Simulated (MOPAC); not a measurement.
**Geometry relaxation of GeH₃O₃ (charge +1) (part 1 of 4)**

System: GeH₃O₃, charge +1, multiplicity 3.
Method: PM6-DH+, ROHF, dispersion DH+, COSMO solvent benzene (MOPAC 23.2.5).

The run did not end well. The geometry is that of the parent species in another charge or spin state. The geometry comes from this level: PBE0-D4/def2-TZVP.

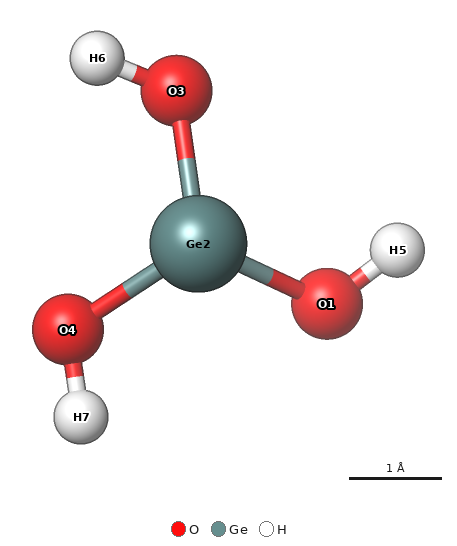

Figure 1. The input geometry (ball-and-stick view, seen on its broad side; atoms are numbered from 1 in the order of the input). Sticks mark near contacts.

### Input file (mol.mop)
```
PM6-DH+ BFGS CHARGE=1 OPEN(2,2) TRIPLET EPS=2.27 GNORM=0.05 CYCLES=200 THREADS=1 AUX(PRECISION=6)
GeH3O3

O     -1.386500 1     0.798200 1    -0.370800 1
Ge     0.328700 1     0.369000 1    -0.186000 1
O      0.588300 1     0.035800 1     1.540700 1
O      0.565000 1    -1.170000 1    -1.043900 1
H     -1.665900 1     1.479800 1     0.247600 1
H      1.412900 1    -0.430200 1     1.707700 1
H      0.218600 1    -1.150500 1    -1.940900 1

OLDGEO EPS=2.27 FORCE CHARGE=1 OPEN(2,2) TRIPLET THERMO PM6-DH+ AUX(PRECISION=6) T=10M THREADS=1
vibrations at the optimised geometry
```

Run as:
```bash
mopac mol.mop
```

### The program's output
```
MOPAC v23.2.5
PM6-DH+ CALCULATION RESULTS

 *  PM6-DH+    - CORRECT DISPERSION AND HYDROGEN BOND TERMS USING PM6-DH+
 *  TRIPLET    - SPIN STATE DEFINED AS A TRIPLET
 *
 *
 *
 *                 CHARGE ON SYSTEM = +1
 *
 *
 *
 *  OPEN(M,N)  - THERE ARE 2 ELECTRONS IN 2 LEVELS
 *  EPS=2.27   - USE COSMO IMPLICIT SOLVATION MODEL
 *  BFGS       - USE THE BFGS GEOMETRY OPTIMIZER
 *  THREADS=1  - MULTI-THREADING NOT USED
 *  CYCLES=    - DO A MAXIMUM OF 200 STEPS
 *  GNORM      - EXIT WHEN GRADIENT NORM DROPS BELOW 0.050
 *  AUX        - OUTPUT AUXILIARY INFORMATION
PM6-DH+ BFGS CHARGE=1 OPEN(2,2) TRIPLET EPS=2.27 GNORM=0.05 CYCLES=200 THREADS=1 AUX(PRECISION=6)
 GeH3O3

   ATOM   CHEMICAL          X               Y               Z
  NUMBER   SYMBOL      (ANGSTROMS)     (ANGSTROMS)     (ANGSTROMS)

     1       O         -1.38650000  *   0.79820000  *  -0.37080000  *
     2      Ge          0.32870000  *   0.36900000  *  -0.18600000  *
     3       O          0.58830000  *   0.03580000  *   1.54070000  *
     4       O          0.56500000  *  -1.17000000  *  -1.04390000  *
     5       H         -1.66590000  *   1.47980000  *   0.24760000  *
     6       H          1.41290000  *  -0.43020000  *   1.70770000  *
     7       H          0.21860000  *  -1.15050000  *  -1.94090000  *

          CARTESIAN COORDINATES

    NO.       ATOM           X           Y           Z

     1         O         -1.3865      0.7982     -0.3708
     2        Ge          0.3287      0.3690     -0.1860
     3         O          0.5883      0.0358      1.5407
     4         O          0.5650     -1.1700     -1.0439
     5         H         -1.6659      1.4798      0.2476
     6         H          1.4129     -0.4302      1.7077
     7         H          0.2186     -1.1505     -1.9409

 "Third-Generation Hydrogen-Bonding Corrections for Semiempirical QM Methods and Force Fields"

           Empirical Formula: H3 O3 Ge  =     7 atoms

      MOLECULAR POINT GROUP   :   C3

 TRIPLET STATE CALCULATION

      THERE ARE   11 DOUBLY FILLED LEVELS

      RHF CALCULATION, NO. OF DOUBLY OCCUPIED LEVELS = 11

                       NO. OF SINGLY OCCUPIED LEVELS =    2

          Geometry optimization using BFGS

          *********************************************
          *                                           *
          *                 WARNING                   *
          *                                           *
          *********************************************

          Dispersion parameters missing for Germanium

          *********************************************
          *                                           *
          *              END OF WARNING               *
          *                                           *
          *********************************************

 CYCLE:     1 TIME:   0.059 TIME LEFT:  2.00D  GRAD.:   170.260 HEAT:  77.75603

                    NO POINT LOWER IN ENERGY THAN THE STARTING POINT
                    COULD BE FOUND IN THE LINE MINIMIZATION
 CYCLE:     2 TIME:   0.078 TIME LEFT:  2.00D  GRAD.:    99.071 HEAT:  77.75603
 CYCLE:     3 TIME:   0.043 TIME LEFT:  2.00D  GRAD.:    78.028 HEAT:  75.63739
 CYCLE:     4 TIME:   0.035 TIME LEFT:  2.00D  GRAD.:   104.977 HEAT:  73.31530
 CYCLE:     5 TIME:   0.031 TIME LEFT:  2.00D  GRAD.:    58.976 HEAT:  71.70198
 CYCLE:     6 TIME:   0.035 TIME LEFT:  2.00D  GRAD.:    74.344 HEAT:  69.83255
 CYCLE:     7 TIME:   0.020 TIME LEFT:  2.00D  GRAD.:    67.304 HEAT:  69.36611
 CYCLE:     8 TIME:   0.020 TIME LEFT:  2.00D  GRAD.:    54.990 HEAT:  68.60211
 CYCLE:     9 TIME:   0.016 TIME LEFT:  2.00D  GRAD.:    42.847 HEAT:  67.70390
 CYCLE:    10 TIME:   0.020 TIME LEFT:  2.00D  GRAD.:    41.092 HEAT:  67.27164
 CYCLE:    11 TIME:   0.020 TIME LEFT:  2.00D  GRAD.:    40.229 HEAT:  67.23385
 CYCLE:    12 TIME:   0.020 TIME LEFT:  2.00D  GRAD.:    36.497 HEAT:  66.96667
 CYCLE:    13 TIME:   0.020 TIME LEFT:  2.00D  GRAD.:    29.433 HEAT:  66.54038
 CYCLE:    14 TIME:   0.020 TIME LEFT:  2.00D  GRAD.:    24.908 HEAT:  66.25155
 CYCLE:    15 TIME:   0.027 TIME LEFT:  2.00D  GRAD.:    29.160 HEAT:  65.95298
 CYCLE:    16 TIME:   0.023 TIME LEFT:  2.00D  GRAD.:    22.058 HEAT:  65.91572
 CYCLE:    17 TIME:   0.020 TIME LEFT:  2.00D  GRAD.:    16.065 HEAT:  65.85645
 CYCLE:    18 TIME:   0.020 TIME LEFT:  2.00D  GRAD.:    13.475 HEAT:  65.79928
 CYCLE:    19 TIME:   0.020 TIME LEFT:  2.00D  GRAD.:    14.316 HEAT:  65.70877
 CYCLE:    20 TIME:   0.020 TIME LEFT:  2.00D  GRAD.:    16.776 HEAT:  65.59330
 CYCLE:    21 TIME:   0.023 TIME LEFT:  2.00D  GRAD.:    22.191 HEAT:  65.50694
 CYCLE:    22 TIME:   0.023 TIME LEFT:  2.00D  GRAD.:    15.941 HEAT:  65.48285
 CYCLE:    23 TIME:   0.016 TIME LEFT:  2.00D  GRAD.:    13.904 HEAT:  65.43531
 CYCLE:    24 TIME:   0.020 TIME LEFT:  2.00D  GRAD.:    11.507 HEAT:  65.41691
 CYCLE:    25 TIME:   0.020 TIME LEFT:  2.00D  GRAD.:    11.627 HEAT:  65.41675
 CYCLE:    26 TIME:   0.020 TIME LEFT:  2.00D  GRAD.:    11.122 HEAT:  65.41092
 CYCLE:    27 TIME:   0.023 TIME LEFT:  2.00D  GRAD.:    10.624 HEAT:  65.39356
 CYCLE:    28 TIME:   0.023 TIME LEFT:  2.00D  GRAD.:    10.467 HEAT:  65.39038
 CYCLE:    29 TIME:   0.039 TIME LEFT:  2.00D  GRAD.:    10.294 HEAT:  65.39006
 CYCLE:    30 TIME:   0.051 TIME LEFT:  2.00D  GRAD.:    10.334 HEAT:  65.38767
 CYCLE:    31 TIME:   0.055 TIME LEFT:  2.00D  GRAD.:    10.314 HEAT:  65.38681
 CYCLE:    32 TIME:   0.023 TIME LEFT:  2.00D  GRAD.:     9.445 HEAT:  65.37526
 CYCLE:    33 TIME:   0.023 TIME LEFT:  2.00D  GRAD.:     8.351 HEAT:  65.37111

                    NO POINT LOWER IN ENERGY THAN THE STARTING POINT
                    COULD BE FOUND IN THE LINE MINIMIZATION
 CYCLE:    34 TIME:   0.047 TIME LEFT:  2.00D  GRAD.:     9.798 HEAT:  65.37111
 CYCLE:    35 TIME:   0.055 TIME LEFT:  2.00D  GRAD.:     9.281 HEAT:  65.36989
 CYCLE:    36 TIME:   0.031 TIME LEFT:  2.00D  GRAD.:     6.017 HEAT:  65.36677
 CYCLE:    37 TIME:   0.070 TIME LEFT:  2.00D  GRAD.:     6.848 HEAT:  65.36412
 CYCLE:    38 TIME:   0.055 TIME LEFT:  2.00D  GRAD.:     6.855 HEAT:  65.36203

                    NO POINT LOWER IN ENERGY THAN THE STARTING POINT
                    COULD BE FOUND IN THE LINE MINIMIZATION
 CYCLE:    39 TIME:   0.047 TIME LEFT:  2.00D  GRAD.:     6.991 HEAT:  65.36203
 CYCLE:    40 TIME:   0.043 TIME LEFT:  2.00D  GRAD.:     6.533 HEAT:  65.35057

                    NO POINT LOWER IN ENERGY THAN THE STARTING POINT
                    COULD BE FOUND IN THE LINE MINIMIZATION
 CYCLE:    41 TIME:   0.062 TIME LEFT:  2.00D  GRAD.:     7.132 HEAT:  65.35057

                    NO POINT LOWER IN ENERGY THAN THE STARTING POINT
                    COULD BE FOUND IN THE LINE MINIMIZATION

                    SINCE COS WAS JUST RESET,THE SEARCH IS BEING ENDED

 -------------------------------------------------------------------------------
 PM6-DH+ BFGS CHARGE=1 OPEN(2,2) TRIPLET EPS=2.27 GNORM=0.05 CYCLES=200 THREADS=1 AUX(PRECISION=6)
 GeH3O3

     THE LINE MINIMIZATION FAILED TWICE IN A ROW.   TAKE CARE!
     SCF FIELD WAS ACHIEVED

                              PM6-DH+ CALCULATION

          FINAL HEAT OF FORMATION =         65.35444 KCAL/MOL =     273.44299 KJ/MOL
          VAN DER WAALS AREA      =        107.80 SQUARE ANGSTROMS

          DIELECTRIC ENERGY       =       -744.46803 EV
          COSMO AREA              =        107.80 SQUARE ANGSTROMS
          COSMO VOLUME            =         92.37 CUBIC ANGSTROMS

          GRADIENT NORM           =          6.53401          =       2.46962 PER ATOM
  TO REDUCE GNORM FURTHER, TRY ADDING KEYWORD 'NOANCI' AND RE-RUN THE JOB
          NO. OF FILLED LEVELS    =         11
          AND NO. OF OPEN LEVELS  =          2
          MOLECULAR WEIGHT        =        123.6119         POINT GROUP:  C1

          MOLECULAR DIMENSIONS (Angstroms)

            Atom       Atom       Distance
            H     7    H     5     4.52286
            H     6    O     1     3.81643
           Ge     2    O     1     0.73434

          SCF CALCULATIONS        =        132

          WALL-CLOCK TIME         =      1.453 SECONDS
          COMPUTATION TIME        =      1.397 SECONDS

       FINAL  POINT  AND  DERIVATIVES

   PARAMETER     ATOM    TYPE            VALUE        GRADIENT
      1          1  O    CARTESIAN X    -1.601872     -0.716604  KCAL/ANGSTROM
      2          1  O    CARTESIAN Y     0.999281      0.560371  KCAL/ANGSTROM
      3          1  O    CARTESIAN Z    -0.346198     -0.659285  KCAL/ANGSTROM
      4          2 Ge    CARTESIAN X     0.491108      1.360428  KCAL/ANGSTROM
      5          2 Ge    CARTESIAN Y     0.327311      2.096903  KCAL/ANGSTROM
      6          2 Ge    CARTESIAN Z    -0.224371     -0.947431  KCAL/ANGSTROM
      7          3  O    CARTESIAN X     0.778394      2.266761  KCAL/ANGSTROM
      8          3  O    CARTESIAN Y     0.007723     -1.115177  KCAL/ANGSTROM
      9          3  O    CARTESIAN Z     1.396415      2.343091  KCAL/ANGSTROM
     10          4  O    CARTESIAN X     0.537712     -0.233689  KCAL/ANGSTROM
     11          4  O    CARTESIAN Y    -1.041510     -2.157712  KCAL/ANGSTROM
     12          4  O    CARTESIAN Z    -1.199641      1.221513  KCAL/ANGSTROM
     13          5  H    CARTESIAN X    -1.910977     -0.524994  KCAL/ANGSTROM
     14          5  H    CARTESIAN Y     1.650885     -1.341966  KCAL/ANGSTROM
     15          5  H    CARTESIAN Z     0.378795     -1.343453  KCAL/ANGSTROM
     16          6  H    CARTESIAN X     1.361428     -1.097552  KCAL/ANGSTROM
     17          6  H    CARTESIAN Y    -0.476803     -0.073436  KCAL/ANGSTROM
     18          6  H    CARTESIAN Z     1.938829     -1.994624  KCAL/ANGSTROM
     19          7  H    CARTESIAN X     0.442827     -1.054290  KCAL/ANGSTROM
     20          7  H    CARTESIAN Y    -1.326705      2.031035  KCAL/ANGSTROM
     21          7  H    CARTESIAN Z    -2.080843      1.380165  KCAL/ANGSTROM

   ATOM   CHEMICAL          X               Y               Z
  NUMBER   SYMBOL      (ANGSTROMS)     (ANGSTROMS)     (ANGSTROMS)

     1       O         -1.60187233  *   0.99928070  *  -0.34619810  *
     2      Ge          0.49110780  *   0.32731139  *  -0.22437121  *
     3       O          0.77839413  *   0.00772266  *   1.39641488  *
     4       O          0.53771195  *  -1.04151010  *  -1.19964102  *
     5       H         -1.91097696  *   1.65088524  *   0.37879514  *
     6       H          1.36142793  *  -0.47680345  *   1.93882854  *
     7       H          0.44282660  *  -1.32670542  *  -2.08084297  *

                             CARTESIAN COORDINATES

   1    O       -1.601872331     0.999280705    -0.346198096
   2   Ge        0.491107800     0.327311394    -0.224371213
   3    O        0.778394126     0.007722656     1.396414884
   4    O        0.537711945    -1.041510099    -1.199641025
   5    H       -1.910976955     1.650885242     0.378795139
   6    H        1.361427931    -0.476803453     1.938828538
   7    H        0.442826604    -1.326705418    -2.080842967

           Empirical Formula: H3 O3 Ge  =     7 atoms

      MOLECULAR POINT GROUP   :   C1

                  EIGENVALUES
 -32.80159 -32.00185 -31.24435 -23.76372 -21.35004 -20.09791 -17.12987 -16.78056
 -15.78349 -15.55501 -15.26104 -12.54253  -8.79189  -2.64896  -1.53389  -0.98912
   1.21686   3.18917   3.49445

              NET ATOMIC CHARGES AND DIPOLE CONTRIBUTIONS

  ATOM NO.   TYPE          CHARGE      No. of ELECS.   s-Pop       p-Pop
    1          O          -0.110758        6.1108     1.90908     4.20167
    2         Ge           1.401388        2.5986     1.34362     1.25500
    3          O          -0.700860        6.7009     1.66980     5.03106
    4          O          -0.693130        6.6931     1.66797     5.02516
    5          H           0.337651        0.6623     0.66235
    6          H           0.381530        0.6185     0.61847
    7          H           0.384178        0.6158     0.61582
 DIPOLE           X         Y         Z       TOTAL
 POINT-CHG.    -1.243     3.573    -0.989     3.910
 HYBRID         0.209    -0.911     0.338     0.994
 SUM           -1.034     2.662    -0.651     2.929

          ATOMIC ORBITAL ELECTRON POPULATIONS

     Atom    s        px        py        pz
    1  O   1.90908   1.70360   1.17250   1.32557
    2 Ge   1.34362   0.35470   0.45684   0.44346
    3  O   1.66980   1.71616   1.78423   1.53067
    4  O   1.66797   1.88220   1.64425   1.49871
    5  H   0.66235
    6  H   0.61847
    7  H   0.61582

                              PM6-DH+ CALCULATION RESULTS

 *  PM6-DH+    - CORRECT DISPERSION AND HYDROGEN BOND TERMS USING PM6-DH+
 *  TRIPLET    - SPIN STATE DEFINED AS A TRIPLET
 *
 *
 *
 *                 CHARGE ON SYSTEM = +1
 *
 *
 *
 *  OPEN(M,N)  - THERE ARE 2 ELECTRONS IN 2 LEVELS
 *  EPS=2.27   - USE COSMO IMPLICIT SOLVATION MODEL
 *  OLDGEO     - PREVIOUS GEOMETRY TO BE USED
 *  FORCE      - FORCE CALCULATION SPECIFIED
 *  THREADS=1  - MULTI-THREADING NOT USED
 *  AUX        - OUTPUT AUXILIARY INFORMATION
 *  THERMO     - THERMODYNAMIC QUANTITIES TO BE CALCULATED
OLDGEO EPS=2.27 FORCE CHARGE=1 OPEN(2,2) TRIPLET THERMO PM6-DH+ AUX(PRECISION=6) T=10M THREADS=1
 vibrations at the optimised geometry

   ATOM   CHEMICAL          X               Y               Z
  NUMBER   SYMBOL      (ANGSTROMS)     (ANGSTROMS)     (ANGSTROMS)

     1       O         -1.60187233  *   0.99928070  *  -0.34619810  *
     2      Ge          0.49110780  *   0.32731139  *  -0.22437121  *
     3       O          0.77839413  *   0.00772266  *   1.39641488  *
     4       O          0.53771195  *  -1.04151010  *  -1.19964102  *
     5       H         -1.91097696  *   1.65088524  *   0.37879514  *
     6       H          1.36142793  *  -0.47680345  *   1.93882854  *
     7       H          0.44282660  *  -1.32670542  *  -2.08084297  *

          CARTESIAN COORDINATES

    NO.       ATOM           X           Y           Z

     1         O         -1.6019      0.9993     -0.3462
     2        Ge          0.4911      0.3273     -0.2244
     3         O          0.7784      0.0077      1.3964
     4         O          0.5377     -1.0415     -1.1996
     5         H         -1.9110      1.6509      0.3788
     6         H          1.3614     -0.4768      1.9388
     7         H          0.4428     -1.3267     -2.0808

 "Third-Generation Hydrogen-Bonding Corrections for Semiempirical QM Methods and Force Fields"

           Empirical Formula: H3 O3 Ge  =     7 atoms

      MOLECULAR POINT GROUP   :   C1

 TRIPLET STATE CALCULATION

      THERE ARE   11 DOUBLY FILLED LEVELS

      RHF CALCULATION, NO. OF DOUBLY OCCUPIED LEVELS = 11

                       NO. OF SINGLY OCCUPIED LEVELS =    2

          HEAT OF FORMATION =      65.355487 KCALS/MOLE

          CARTESIAN COORDINATE DERIVATIVES

   NUMBER  ATOM         X            Y            Z

     1       O     -0.884701    -0.653523    -0.234284
     2      Ge      0.595257    -1.278235    -2.280494
     3       O      2.628170     2.224175     0.072712
     4       O      0.507176     1.474627     1.967092
     5       H     -0.162324    -1.128986     1.609491
     6       H     -1.135985    -1.865524     0.660255
     7       H     -1.547538     1.227361    -1.794681

 DIPOLE           X         Y         Z       TOTAL
 POINT-CHG.     7.376    -0.719    -1.945     7.662
 HYBRID         0.496     0.416     0.754     0.994
 SUM            7.871    -0.303    -1.191     7.967

          GRADIENT NORM =   6.54480

                              **** WARNING ****

           GRADIENT IS VERY LARGE FOR A THERMO CALCULATION
           RESULTS ARE LIKELY TO BE INACCURATE IF THERE ARE
           ANY LOW-LYING VIBRATIONS (LESS THAN ABOUT 400CM-1)
           GRADIENT NORM SHOULD BE LESS THAN ABOUT 1.0 FOR THERMO
           TO GIVE ACCURATE RESULTS

          TIME FOR SCF CALCULATION =    0.02

          TIME FOR DERIVATIVES     =    0.01

          MOLECULAR WEIGHT =  123.61

          ROTATIONAL CONSTANTS IN CM(-1)

          A =    0.19830631   B =    0.16028291   C =    0.10194398

           PRINCIPAL MOMENTS OF INERTIA IN UNITS OF 10**(-40)*GRAM-CM**2

          A =      141.1592   B =      174.6459   C =      274.5895

          ORIENTATION OF MOLECULE IN FORCE CALCULATION

    NO.       ATOM         X         Y         Z
```
